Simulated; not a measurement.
# NaScSe₂: zone-centre modes as displacements

NaScSe₂ in the tetragonal space group P4̄m2; a = 4.143 Å and c = 6.673 Å. The arrows show how the atoms move in two of the vibrations at the zone centre; half a period later all arrows turn round. Modes computed with LDA by linear response, at the computed lattice constants.

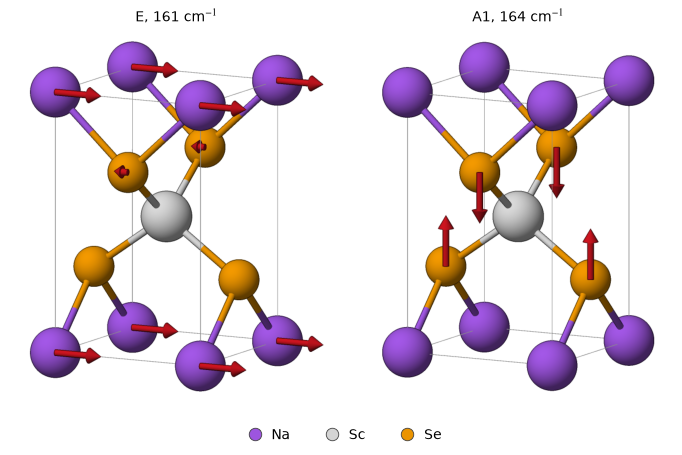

The E mode at 161 cm⁻¹ is twofold, so the motion can also point elsewhere; in it only Na and Se atoms move. It absorbs infrared light. The A1 mode at 164 cm⁻¹: the Na atom and the Sc atom stay at rest and the Se atoms move. It absorbs no infrared light. The electric field that a polar vibration sets up near the zone centre splits off a longitudinal mode at a higher frequency, which isn't drawn here.

The structure was drawn up for calculations; no measured crystal of this kind stands behind it.

The run (DFPT phonons, LDA, NaScSe2, 4 atoms, k-mesh 8×8×4, cutoff 420 eV) took 4 min on 2 threads of Intel Xeon Platinum 8488C (Sapphire Rapids), shared host.
